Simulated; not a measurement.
GaH3OCl: several calculations on one system

**1. Relaxation**

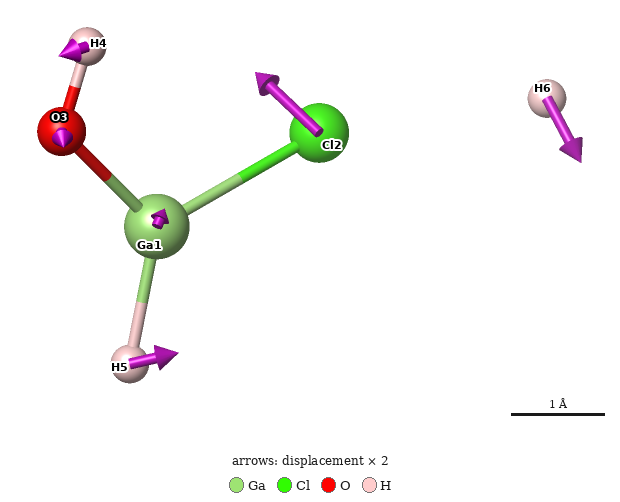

This is a relaxation of GaH$_{3}$OCl (multiplicity 2). The starting structure is drawn; purple arrows show the displacements, 2 times their true length. The two geometries are superimposed by the best rigid fit.

The picture is a ball-and-stick view, seen at a tilt.

The run was meant to prepare an end point of a later path (reaction) calculation, from a guessed geometry; whether the relaxed structure still is that end point isn't judged here.

All numbers below come from UKS CAM-B3LYP-D4/def2-SVP. Set-up: collinear spin; force threshold 0.03 eV/Å; at most 50 steps.

What did the optimiser do to the structure, and how much energy did it gain?

Over 12 accepted moves (13 points after the start) the energy falls by 5.00 kJ/mol. Largest force component: 0.93 eV/Å at the start, 0.013 eV/Å at the end. The line search rejected the trial step at point 12 of the run, counted from 0. The forces were under the threshold at step 3 (counted from 0), but the run went on from there. The atom that moves furthest after the best rigid fit is Cl2 (0.54 Å). By element the largest moves are Cl 0.54 Å, H 0.41 Å, O 0.13 Å, Ga 0.11 Å. Near-neighbour distances that change, for instance: Ga1–Cl2 2.212 → 2.149 Å.

Limits of the set-up: the start holds two separate molecules, 2.6 Å apart at their closest, whose relative position is a soft coordinate.

**2. Relaxation**

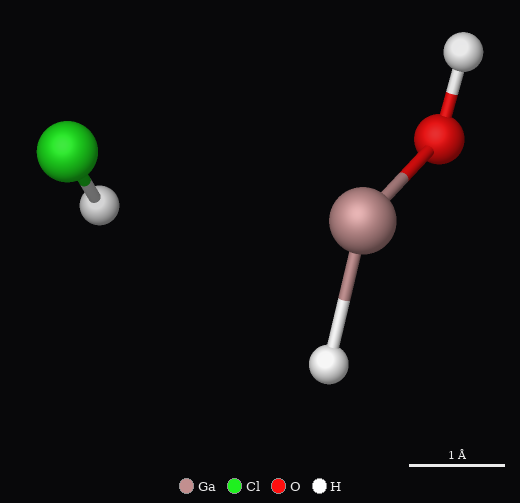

GaH$_{3}$OCl (multiplicity 2), before the relaxation. Style: ball-and-stick. Shown at a tilt.

The run was meant to prepare an end point of a later path (reaction) calculation, from a guessed geometry; whether the relaxed structure still is that end point isn't judged here.

Method: UKS CAM-B3LYP-D4/def2-SVP.

Input
```yaml
crystal:
  periodic: [false, false, false]
  atoms:
    - { symbol: Ga, position_ang: [-0.254643, -0.657374, -0.473274] }
    - { symbol: Cl, position_ang: [-0.111867, -0.726554, 2.959751] }
    - { symbol: O, position_ang: [1.417135, -0.00363, -0.574624] }
    - { symbol: H, position_ang: [2.123435, -0.646434, -0.711204] }
    - { symbol: H, position_ang: [-1.327166, 0.514342, -0.254269] }
    - { symbol: H, position_ang: [0.193606, 0.56775, 2.97372] }
magnetization:
  spin_polarized: true
  initial_magnetization: 1
basis:
  gaussian: { orbitals: def2-SVP }
hamiltonian:
  xc: cam_b3lyp
  dispersion: d4
relax:
  f_tol: 0.03
  max_steps: 50
output:
  orbitals: {}
```

Launched with:
```bash
dft run input.yaml --threads 4 --pin off --max-ram 5120MiB --backend cpu --events-out ev --progress --plain --runs-dir out
```

Where does the relaxation end?

After 26 accepted moves (27 points after the start) the energy has fallen by 1.260 eV. The largest force component goes from 1.2 to 0.017 eV/Å. The line search rejected the trial step at point 25 of the run, counted from 0. The largest move after the best rigid fit is that of H6, 2.07 Å. By element the largest moves are H 2.07 Å, O 0.94 Å, Ga 0.79 Å, Cl 0.68 Å. Near-neighbour distances that change, for instance: O3–H6 3.797 → 0.976 Å, Ga1–Cl2 3.437 → 2.237 Å, Cl2–H6 1.330 → 2.454 Å, Ga1–O3 1.798 → 2.185 Å. New bonds form, among them: Ga1–Cl2 (3.44 → 2.24 Å), O3–H6 (3.80 → 0.98 Å). Bonds break, among them: Cl2–H6 (1.33 → 2.45 Å). Bond angles that change, for instance: O3–Ga1–H5 111.3° → 100.8°. Among other motions, groups turn about Ga1–O3 by about 45°.

Final geometry:

```xyz
6

Ga   -0.6394   -0.7527    0.2067
Cl   -0.5489   -0.7950    2.4412
O     1.3109    0.2247    0.3361
H     2.0682   -0.2819    0.0093
H    -1.5258    0.4296   -0.3832
H     1.3755    0.2234    1.3099
```

After the run, drawn alike:

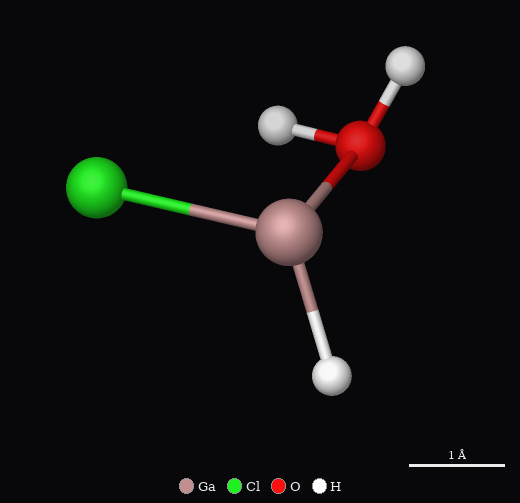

Limits of the set-up: the start holds two separate molecules, 3.4 Å apart at their closest, whose relative position is a soft coordinate.

**3. Path**

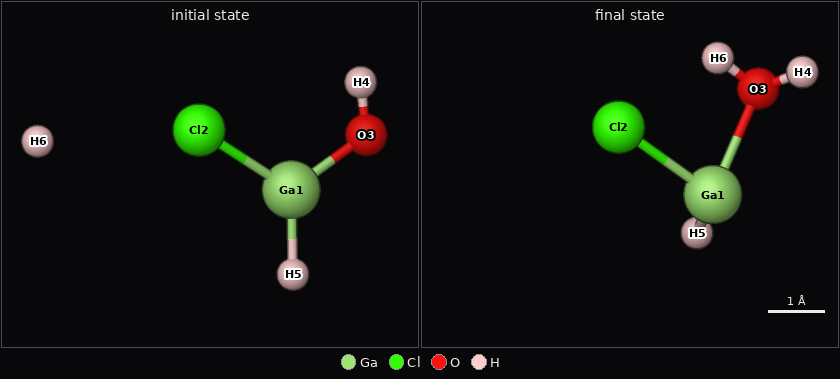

The two relaxed end points of a path for GaH₃OCl (multiplicity 2), made up at the start of GaH₂OCl and H. The picture is a ball-and-stick view, seen face on.

All numbers below come from an electronic-structure code, UKS CAM-B3LYP-D4/def2-SVP.

Set-up: 5 movable images; climbing image; force threshold 0.03 eV/Å; iteration limit 60.

Start:
```xyz
6

Ga   -0.0600   -0.1352   -0.0651
Cl    0.2988   -0.9035    1.9091
O     1.3106   -0.2161   -1.1731
H     2.1218   -0.5963   -0.8156
H    -1.4150    0.4469   -0.5064
H    -0.2157    0.4523    4.5712
```

End:
```xyz
6

Ga   -0.5616   -0.7142    0.0287
Cl   -0.6874   -1.0769    2.2322
O     1.3176    0.2990    0.4953
H     2.1266   -0.1292    0.1805
H    -1.4419    0.5107   -0.4773
H     1.2871    0.1587    1.4607
```

> Predict the minimum-energy path and its barrier.

The energy climbs by 15.4 kcal/mol to image 3 and then falls by 46.0 kcal/mol, so the end point sits at −30.6 kcal/mol. Forming: O3–H6 (5.98 → 4.87 at the top → 0.98 Å). The band is converged.

Energies of the converged images:

```json
{"image": "0", "path (Å)": "0.00", "E (kcal/mol)": "0.0"}
{"image": "1", "path (Å)": "1.59", "E (kcal/mol)": "0.0"}
{"image": "2", "path (Å)": "3.17", "E (kcal/mol)": "-0.1"}
{"image": "3", "path (Å)": "4.76", "E (kcal/mol)": "15.4"}
{"image": "4", "path (Å)": "6.09", "E (kcal/mol)": "-2.5"}
{"image": "5", "path (Å)": "7.41", "E (kcal/mol)": "-7.1"}
{"image": "6", "path (Å)": "8.74", "E (kcal/mol)": "-30.6"}
```

The geometry at the top of the path:

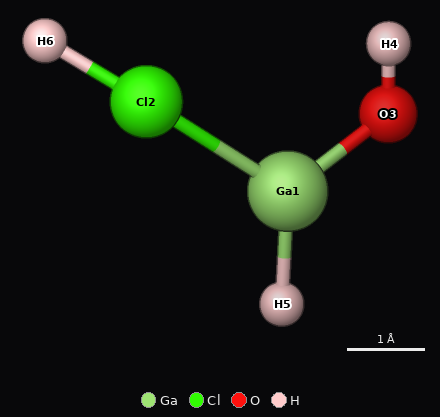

Limits of the set-up: the start holds two separate molecules, 3.0 Å apart at their closest, whose relative position is a soft coordinate.

Wall time of the runs: CAM-B3LYP-D4/def2-SVP relaxation (2 runs, 6 atoms), 24 to 49 s each; CAM-B3LYP-D4/def2-SVP vibrational analysis, 39 s; CAM-B3LYP-D4/def2-SVP path search (6 atoms), 6 min. They ran on 4 threads of Intel Xeon at 2.8 GHz (Skylake/Cascade Lake). Each time covers all that its run computed. The hosts were shared, and the program was a development build.
